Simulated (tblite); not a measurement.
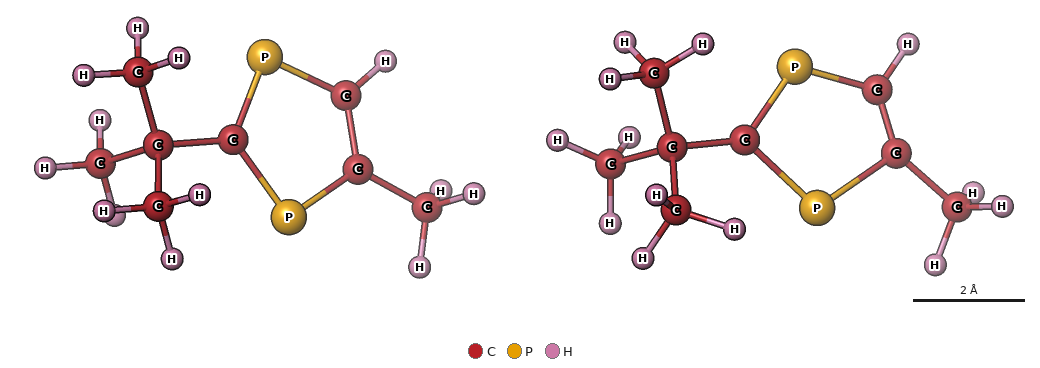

Two geometries of C8H13P2 (charge −1), drawn at one scale. One is the start of a relaxation, the other its converged end. Style: ball-and-stick. Shown at a tilt.

The calculation used tblite, GFN2-xTB geometry optimisation, gas phase. 

### Which one is relaxed?

The left one is the relaxed one. Over 100 geometry steps the energy falls by 84.1 kcal/mol. An H atom moves most after the best rigid fit: 0.98 Å. Largest moves by element: H 0.98 Å, C 0.46 Å, P 0.25 Å. Near-neighbour distances that change, for instance: P–P 2.612 → 2.968 Å, C–P 1.954 → 1.755 Å, C–C 1.204 → 1.370 Å, C–P 1.839 → 1.743 Å. Bond angles that change, for instance: P–C–P 93.1° → 116.8°, C–C–C 145.0° → 122.2°, C–P–C 114.9° → 94.2°. Groups turn about C–C by about 50°, C–C by about 30°, C–C by about 25°.

Timing: the GFN2-xTB geometry optimisation behind this (23 atoms in its input) took 1.1 s (wall time) on one thread of Arm Neoverse V1, with a peak memory of 0.18 GiB. The host was shared with other jobs.
